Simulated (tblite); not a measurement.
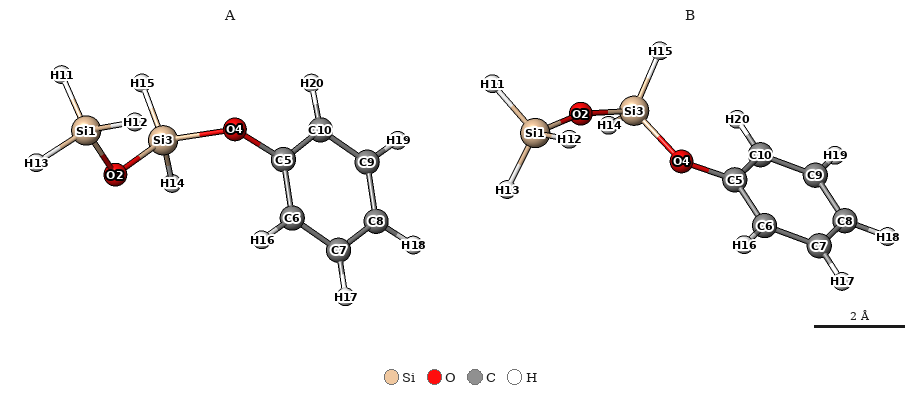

Two geometries of C$_{6}$H$_{10}$O$_{2}$Si$_{2}$, drawn at one scale. One is the start of a relaxation, the other its converged end. The picture is a ball-and-stick view, seen at a tilt.

Theory: GFN2-xTB geometry optimisation, gas phase in tblite. 

Which one is relaxed?

Answer. Structure B is the relaxed one. After 200 geometry steps the energy has fallen by 0.976 eV. The atom that moves furthest after the best rigid fit is H15 (1.62 Å). Largest moves by element: H 1.62 Å, O 1.37 Å, C 0.79 Å, Si 0.71 Å. Among the contacts that change: Si1–Si3 2.861 → 3.196 Å, Si3–O4 1.763 → 1.622 Å, O2–Si3 1.695 → 1.606 Å, Si1–O2 1.689 → 1.618 Å. Among the angles between lasting bonds that change: Si1–O2–Si3 115.4° → 165.0°, Si3–O4–C5 118.1° → 133.1°, O2–Si1–H11 114.2° → 104.0°. Among other motions, torsion angles change about O4–C5 by about 100°, Si3–O4 by about 60°.

Time and hardware: the GFN2-xTB geometry optimisation behind this (20 atoms in its input) needed 1.7 s (wall time) on one thread of Arm Neoverse V2, with a peak memory of 0.18 GiB. The host was shared with other jobs.
